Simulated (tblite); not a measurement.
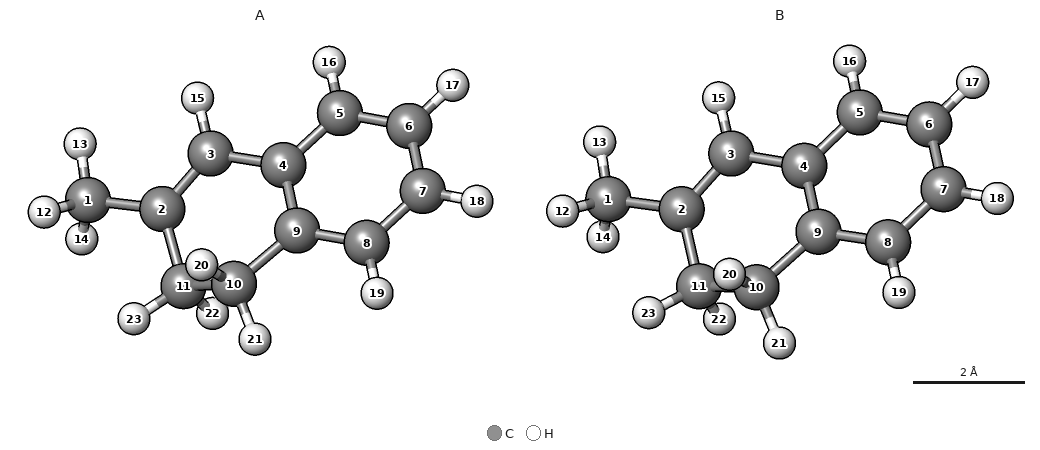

Two geometries of C11H12, drawn at one scale. One is the start of a relaxation, the other its converged end. The picture is a ball-and-stick view, seen at a tilt.

The calculation used GFN2-xTB geometry optimisation, gas phase in tblite. 

Which geometry has the lower energy?

Structure A is the relaxed one. The energy falls by 0.090 eV in 54 geometry steps. The largest moves after the best rigid fit, 0.26 Å, are those of H22 and H23. Largest moves by element: H 0.26 Å, C 0.10 Å. Some distances before and after: C3–H15 1.100 → 1.081 Å, C8–C9 1.400 → 1.383 Å, C2–C3 1.351 → 1.334 Å, C4–C9 1.417 → 1.401 Å. Among the angles between lasting bonds that change: C2–C11–C10 113.7° → 110.9°, C10–C11–H23 107.6° → 110.0°, C9–C10–C11 113.2° → 111.1°.

The GFN2-xTB geometry optimisation behind this (23 atoms in its input) needed 1.2 s on 2 threads of Intel Xeon at 2.5 GHz, with a peak memory of 0.18 GiB. The host was shared with other jobs.
